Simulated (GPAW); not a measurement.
# Eigenchannels: one Ru atom in an In chain

The transmission of one Ru atom in an In chain is taken apart here into eigenchannels, independent ways through the junction (RPBE in GPAW, DZP basis). They are numbered by size at each energy, so that one number can stand for different waves at different energies. The atoms stand where they were built, without relaxation. Spin–orbit coupling is left out. Both spins are treated alike.

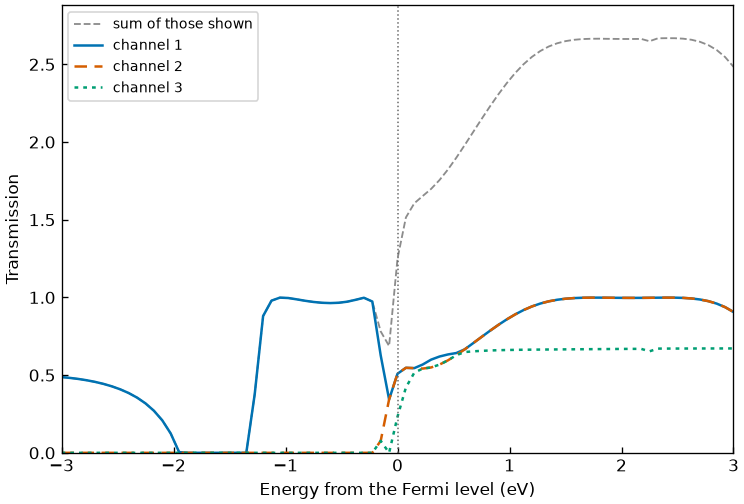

At the Fermi level channel 1, channel 2 and channel 3 pass 0.51, 0.51 and 0.23 of an electron wave for each spin. In this window channel 2 passes more than a tenth only from −0.07 eV on. The leads are straight, evenly spaced chains, which a free chain of such atoms needn't be.

Values given without a source come from calculations.

Cost of the run (GPAW, transmission, RPBE, LCAO, In10Ru, 11 atoms, k-mesh 1×1×3, basis dzp, transverse mesh 1×1): 56 s of wall time on 1 thread of Arm Neoverse V2, shared host.
